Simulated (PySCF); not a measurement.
Sb⁻: atomic calculation

- system: Sb⁻, configuration 1s2 2s2 2p6 3s2 3p6 3d10 4s2 4p6 4d10 5s2 5p4, multiplicity 3.
- method: unrestricted BP86, def2-TZVPPD with ECP28, scalar-relativistic core potential (PySCF)

## The input
```python
from pyscf import gto, scf, dft, mp, cc
mol = gto.M(atom="Sb 0 0 0", charge=-1, spin=2, symmetry="D2h",
            basis="def2-TZVPPD",
            ecp="def2-TZVPPD")
mf = dft.UKS(mol, xc="B88,P86")
mf.irrep_nelec = {'Ag': (4, 4), 'B1g': (1, 1), 'B2g': (1, 1), 'B3g': (1, 1), 'B1u': (2, 1), 'B2u': (2, 2), 'B3u': (2, 1)}
mf.kernel()
```

The script is an equivalent of what the driver set up; the driver started from orbitals of its own, so the log can be shorter than this script's would be, and it computed the properties (radii, ⟨L²⟩, response) afterwards. It held the occupations shell by shell, which the script's counts by irreducible representation don't always enforce.

## Log (extracts)
```
damping factor = 0
level_shift factor = 0
DIIS = <class 'pyscf.scf.diis.CDIIS'>
diis_start_cycle = 1
diis_space = 10
diis_damp = 0
SCF conv_tol = 1e-09
SCF conv_tol_grad = None
number electrons alpha = 13  beta = 11
XC functionals = B88,P86
    A. D. Becke.,  Phys. Rev. A 38, 3098 (1988)
    J. P. Perdew.,  Phys. Rev. B 33, 8822 (1986)
cycle= 1 E= -240.372541984104  delta_E= -0.0114  |g|= 0.0384  |ddm|= 0.511
cycle= 2 E= -240.372970681648  delta_E= -0.000429  |g|= 0.0172  |ddm|= 0.112
cycle= 3 E= -240.373124379854  delta_E= -0.000154  |g|= 0.00301  |ddm|= 0.0466
cycle= 4 E= -240.373131051681  delta_E= -6.67e-06  |g|= 0.000874  |ddm|= 0.00923
cycle= 5 E= -240.373131517931  delta_E= -4.66e-07  |g|= 8.38e-05  |ddm|= 0.00214
cycle= 6 E= -240.373131529754  delta_E= -1.18e-08  |g|= 4.52e-06  |ddm|= 0.0005
cycle= 7 E= -240.373131529794  delta_E= -3.96e-11  |g|= 4.37e-07  |ddm|= 3.14e-05
converged SCF energy = -240.373131529794  <S^2> = 2.0028044  2S+1 = 3.001869
```

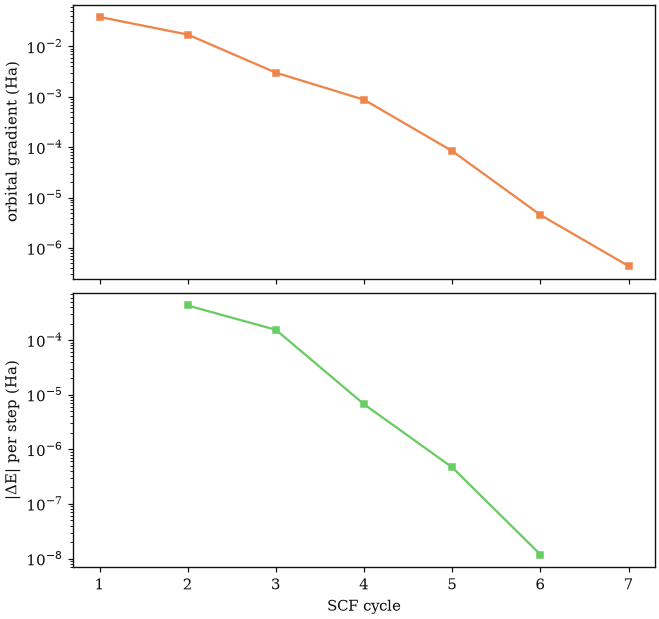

*Convergence: orbital gradient and change of the energy from step to step (the smallest changes aren't drawn) against the SCF cycle.*

The residual falls at every step. It goes from 0.038 to 4.4×10⁻⁷ in 7 steps.

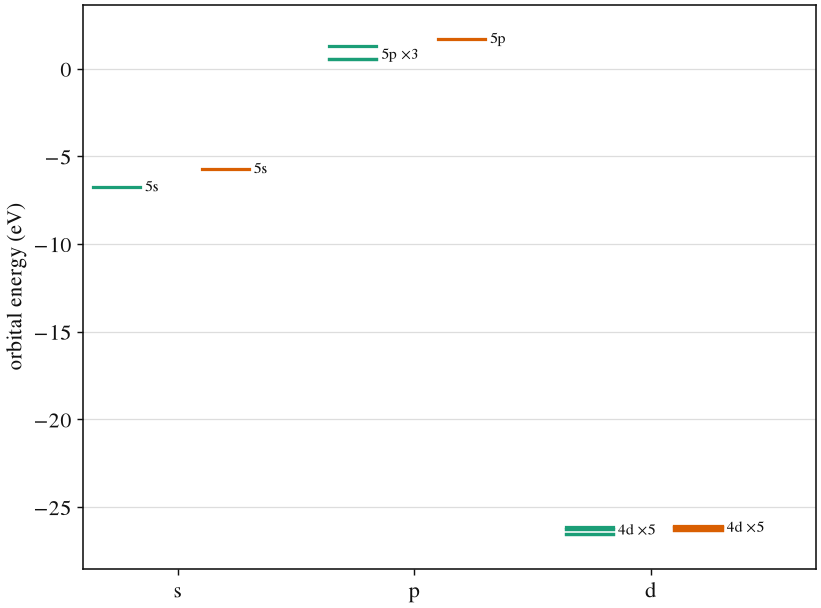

*Orbital energies of the mean field, from the top down to −26.5 eV, by angular momentum, α spin at the left of each column and β at the right; ×n counts the orbitals under one label.*

The highest filled orbital is 5p β at 1.68 eV, the lowest empty one p β at 1.89 eV. A filled level above zero isn't a property of the atom (see the remarks).

## Summary

```
                                                quantity                                        value
                                                 outcome  converged; a filled orbital lies above zero
total energy (valence electrons, under a core potential)                          −240.373132 hartree
                                                    ⟨S²⟩                                        2.003
                                                    ⟨L²⟩                                         2.02
                                          SCF iterations                                            7
                                                hardware                    1 CPU thread, shared host
                                                CPU time                     0.83 s (integrals apart)
```

## Notes

The highest filled orbital (5p, 1.68 eV) lies above zero. That is common for anions, where the functional's self-interaction leaves the outer electrons unbound; only the finite basis holds them, so such levels depend on it.
